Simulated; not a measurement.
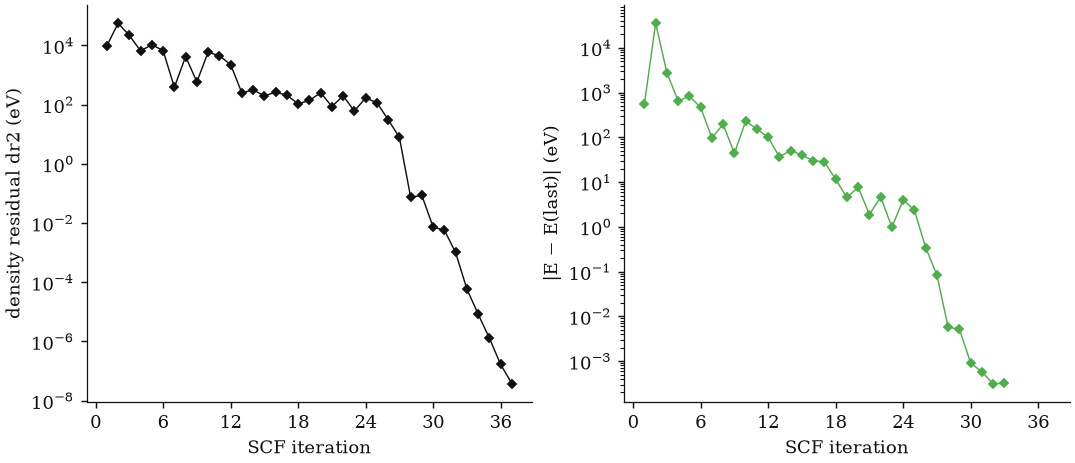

The plot shows the SCF iterations of a calculation: density residual dr2, distance of the Harris–Foulkes energy from its last value. Energy differences below 3 × 10⁻⁶ eV aren't drawn.

The run: AcC (slab, 6 atoms in the cell), by DFT PBE, scalar-relativistic, plane waves, PAW; cutoff 600 eV, 9×9×1 k-mesh, Gaussian smearing of 0.1 eV.

### How did this run end?

It converged, after 37 iterations. The residual falls unevenly and jumps up by a factor of two or more 5 times on the way down.

### What is the residual at the start and at the end?

It starts near 10⁴ and ends near 4 × 10⁻⁸ eV.

The PBE single point behind this (6 atoms in its input) took 3.3 min of wall time on 2 threads of Arm Neoverse V1, with a peak memory of 1.4 GiB. The host was shared with other jobs. The program was a development build.
